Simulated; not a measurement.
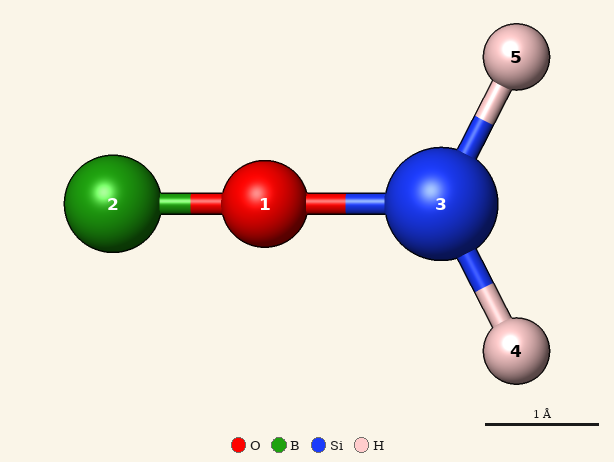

The atoms are numbered. State: charge +1, singlet. Computed geometry: PBE0-D4/def2-TZVP optimisation. No frequency run is at hand to confirm it as a minimum.

Which atoms are bonded, and how long are the bonds?

```json
{"bond": "O1–B2", "length (Å)": "1.357"}
{"bond": "O1–Si3", "length (Å)": "1.579"}
{"bond": "Si3–H4", "length (Å)": "1.469"}
{"bond": "Si3–H5", "length (Å)": "1.469"}
```

The PBE0-D4/def2-TZVP run behind this (5 atoms in its input) took 11 s (wall time) on 2 threads of Arm Neoverse V2. The host was shared with other jobs. The program was a development build.
